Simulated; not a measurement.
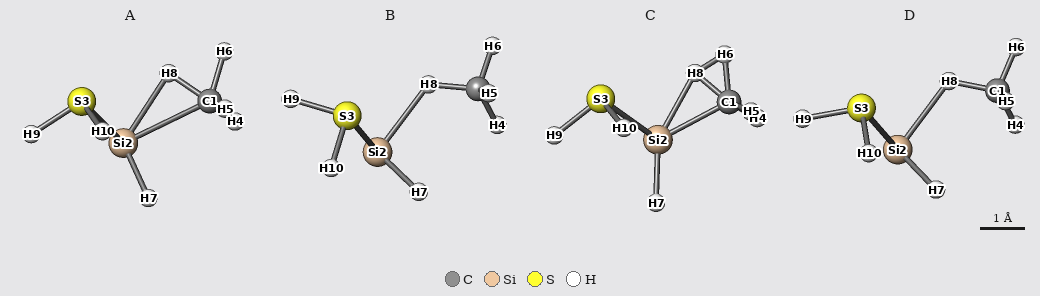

4 geometries from one relaxation of CH7SSi (charge +1), in shuffled order. Style: ball-and-stick. Shown at a tilt.

It is one of the separated reactants of a reaction.

The calculation used RKS PBE-D4/def2-SVP. (force threshold 0.03 eV/Å; at most 250 steps)

Q: Put them in the order of the run, from the start to the converged end.

A: C, A, D, B. They are steps 0, 3, 7, 14, at +3.766 eV, +0.789 eV, +0.039 eV relative to the last. H10 moves most after the best rigid fit: 1.19 Å. By element the largest moves are H 1.19 Å, Si 0.57 Å, S 0.55 Å, C 0.39 Å. Among the contacts that change: H6–H8 0.814 → 1.716 Å, C1–Si2 1.839 → 2.707 Å, Si2–H8 1.743 → 1.926 Å, Si2–S3 2.316 → 2.458 Å. Bonds break: C1–Si2 (1.84 → 2.71 Å). Bond angles that change, for instance: H6–C1–H8 44.4° → 99.1°, H5–C1–H8 134.4° → 111.2°, S3–Si2–H7 101.9° → 83.9°. Over 12 accepted moves (14 points after the start) the energy falls by 3.766 eV. Largest force component: 6 eV/Å at the start, 0.0047 eV/Å at the end. The line search rejected the trial steps at points 11, 13 of the run. The forces were under the threshold at step 10, but the run went on from there.

Run time: the run behind this (10 atoms in its input) took 32 s on 2 threads of Arm Neoverse N1. The command was `dft run in.yaml --threads 2 --pin off --events-out ev --progress --plain --max-ram 4352MiB`. The host was shared, so the time is rough. The program was a development build.
